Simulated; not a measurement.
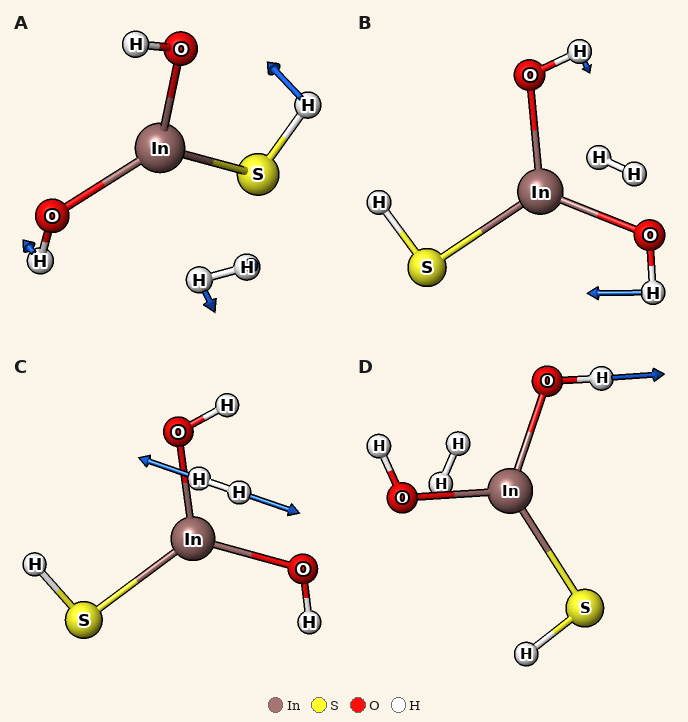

4 normal modes of one molecule or complex, as arrows. Harmonic vibrations computed with RKS PBE0-D4/def2-TZVP, core potentials on In at a stationary point of the same level.

Match the panels to the wavenumbers 209 cm⁻¹, 808 cm⁻¹, 3893 cm⁻¹, 4352 cm⁻¹.

Answer. A: 209 cm⁻¹
B: 808 cm⁻¹, H–O–In bending
C: 4352 cm⁻¹, H–H stretching
D: 3893 cm⁻¹, O–H stretching

A run of the PBE0-D4/def2-TZVP vibrational analysis behind this (9 atoms in its input) took 2.1 min on 4 threads of Arm Neoverse V2. The host was shared, so the time is rough. The program was a development build.
